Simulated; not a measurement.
# The potential step between two gates: blue phosphorene bilayer, AB

Two oppositely charged gates put a neutral stack in a displacement field D. The voltage between them is D/ε₀ times an electrical distance, shorter than the real one because the stack screens.

How it was computed: unnamed code, plane waves with PAW datasets (the program's set soft_2), PBE-D3(BJ); isolated slab, charged sheets 5 Å from the outer atoms behind model barriers, atoms held. Voltages count from the uncharged case.

| run | D/ε₀ (V/nm) | step in an electron's potential, upper less lower gate (eV) |
| --- | --- | --- |
| run 1 | 0.000 | 0.000 |
| run 2 | 0.543 | 0.452 |
| run 3 | 1.086 | 0.904 |
| run 4 | 2.171 | 1.808 |
| run 5 | 4.343 | ? |

Q: Estimate the withheld value from the rows shown.

A least-squares line through the 4 rows shown has slope 0.8328 and intercept −0.0002; no row lies more than 0.001 eV off it. The size of the slope, 0.833 nm, is the electrical distance; the sheets are 1.582 nm apart, and screening reaches beyond the outer atoms. At 4.343 it gives 0.8328 × 4.343 + (−0.0002) = 3.617 eV, beyond the rows fitted. Rounding and scatter of the rows alone allow about ±0.003 eV there.

The run itself gives 3.614 eV: a miss of −0.003 eV, or 0.1 % of the value. Screening stays linear to within 1 % over this range.

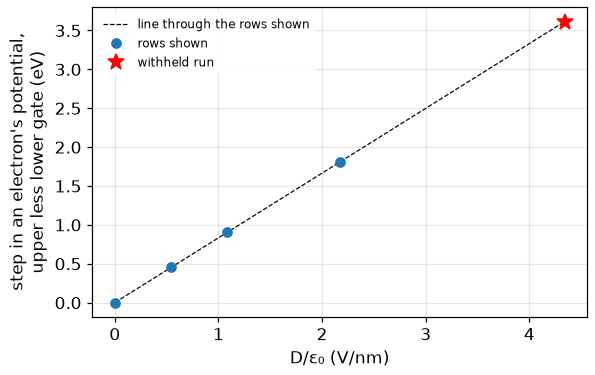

The fit and the withheld run.

Caveats: The gates are model sheets, not atoms.

Measured cost of this study's runs, whether or not they are used above (PBE-D3(BJ), P, 4 atoms, cutoff 420 eV), all on 4 threads of Arm Neoverse V2, shared host:

| run | k-mesh | runs | wall time |
| --- | --- | --- | --- |
| cell relaxation | 12×12×1 | 1 | 8.2 s |
| SCF, bands and DOS | 54×54×1 | 3 | 55 to 59 s each |
| SCF and bands | 54×54×1 | 2 | 53 to 57 s each |
